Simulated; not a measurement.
# BrH2NSi (SMILES N[Si]Br): what the fields show

```xyz
5

N    -0.4735    0.2407   -0.4181
Si   -0.2218   -1.0719    0.6327
Br    1.9055   -0.5659    1.2790
H     0.1883    0.9741   -0.6257
H    -1.3486    0.3493   -0.9093
```

Geometry: PBE0-D4/def2-TZVP.

Computed with an electronic-structure code, RKS PBE0-D4/def2-TZVPP.

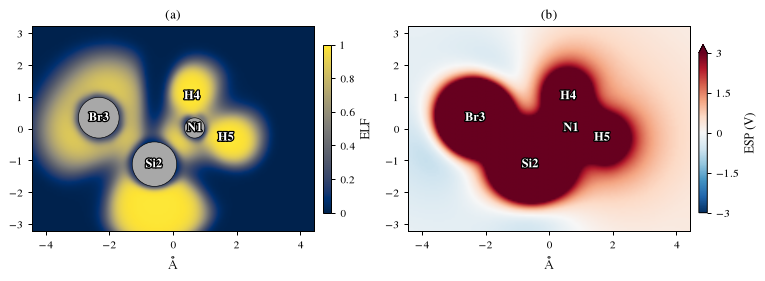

Figure 1. (a) electron localisation function; (b) electrostatic potential on the molecular plane. Grey discs cover the atomic cores in the ELF map.

Question: What do the fields say about this system?

Answer:
- Atoms in the plane: N, Si, Br and H.
- Si–N (1.70 Å): the ELF peaks at about 0.90 between the atoms, as expected for a polar covalent bond.
- Si–Br (2.28 Å): the ELF peaks at about 0.80 between the atoms, as expected for a polar covalent bond.
- N–H (1.01 Å): the ELF climbs to about 1 towards the hydrogen, as it does in any bond to H (an ordinary covalent bond to hydrogen).
- The ELF also peaks beside Si2 and Br3, away from the bonds: lone-pair regions.
- In this plane, outside the dense part of the molecule, the potential is most negative (−0.7 V) near Br3.

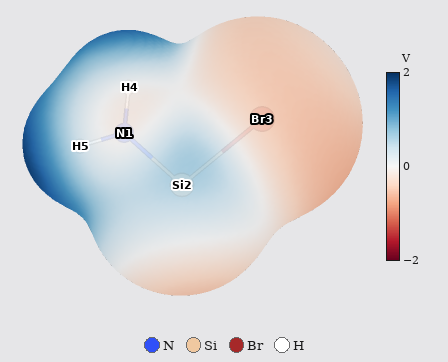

Figure 2. The electrostatic potential painted on the density surface at 0.001 e/bohr³, seen across its widest extent; the colour scale runs from red (negative) to blue (positive).

Question: Where is the surface potential most negative and most positive?

Answer: The most negative region (about −0.7 V) lies over Br3, the most positive (about +1.8 V) over H5.

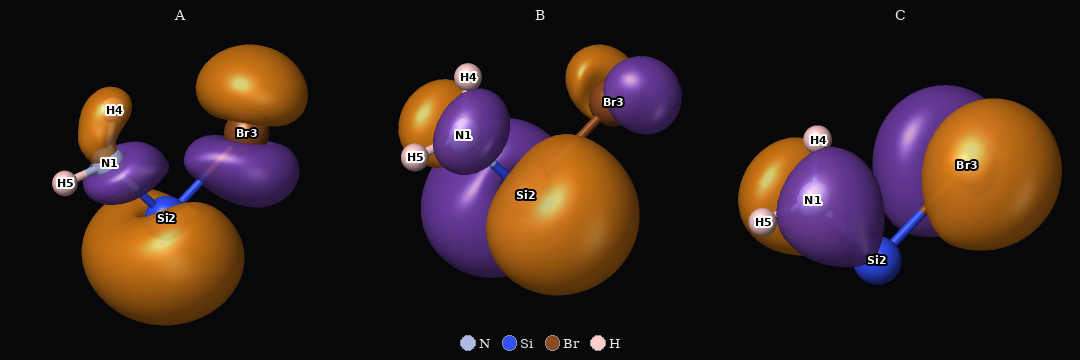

Figure 3. Three frontier orbitals at ±0.1 Å⁻³ᐟ² (orange and purple are the two phases), in no order.

Question: Which picture is the HOMO−1, the HOMO and the LUMO?

Answer: C is the HOMO−1 (−8.20 eV). By Hirshfeld shares it lies mainly on Br3 (about 65 %) and N1 (about 25 %); it changes sign across the molecular plane (π type); π-bonding across N1–Si2. A is the HOMO (−7.08 eV). It lies mainly on Si2 (about 65 %), Br3 (about 30 %) and N1 (about 5 %); it is symmetric in the molecular plane (an in-plane orbital: σ, lone-pair or in-plane π type). B is the LUMO (−1.68 eV). Its weight (Hirshfeld) is mainly on Si2 (about 75 %), N1 (about 10 %) and Br3 (about 10 %); it changes sign across the molecular plane (π type).

Question: What is the HOMO–LUMO gap?

Answer: 5.40 eV between the orbital energies.

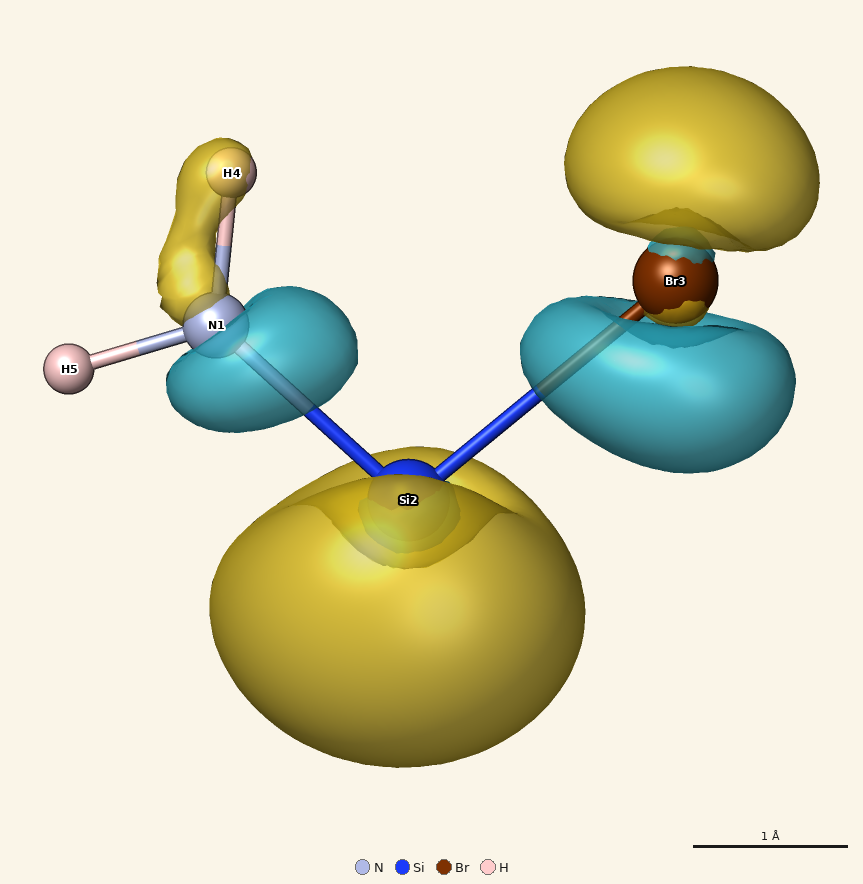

Figure 4. The HOMO at ±0.15 Å⁻³ᐟ² (yellow and cyan are the two phases), seen across its widest extent.

Question: Where does this orbital lie, and at what energy?

Answer: Its weight (Hirshfeld) is mainly on Si2 (about 65 %), Br3 (about 30 %) and N1 (about 5 %); it is symmetric in the molecular plane (an in-plane orbital: σ, lone-pair or in-plane π type). Its energy is −7.08 eV.

Cost: the PBE0-D4/def2-TZVPP single point behind this (5 atoms in its input) took 1.3 s (wall time) on 4 threads of Arm Neoverse V1. Command: `dft run in.yaml --threads 4 --pin off --events-out ev --progress --plain --max-ram 10444MiB`. The host was shared, so the time is rough. The program was a development build.
